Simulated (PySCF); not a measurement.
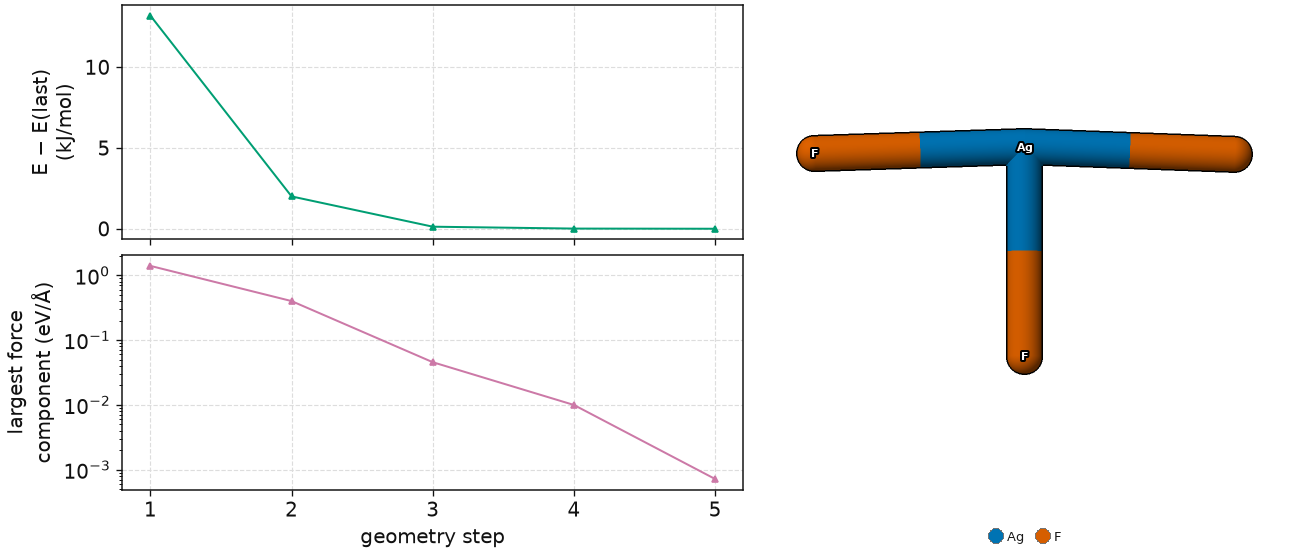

Beside the plot: the molecule at the start.

History of a geometry optimisation. The start has point group C2v, which is kept. A held symmetry can leave a saddle point.

- system: AgF3 molecule
- method: PySCF 2.14.0, RKS-based B3LYP, Ag def2-SVP with ECP28, F def2-SVP; non-relativistic Hamiltonian with scalar-relativistic core potentials; density fitting

**How did it end, and what did it gain?**

The optimisation met its thresholds at geometry 5, counting the start as the first. The energy fell by about 13 kJ/mol from the first step to the last. The largest force component goes from about 1.4 eV/Å at the start to 7 × 10⁻⁴ eV/Å at the end.

The PySCF run behind this (4 atoms in its input) needed 3.5 s (wall time) on 4 threads (processor not recorded).
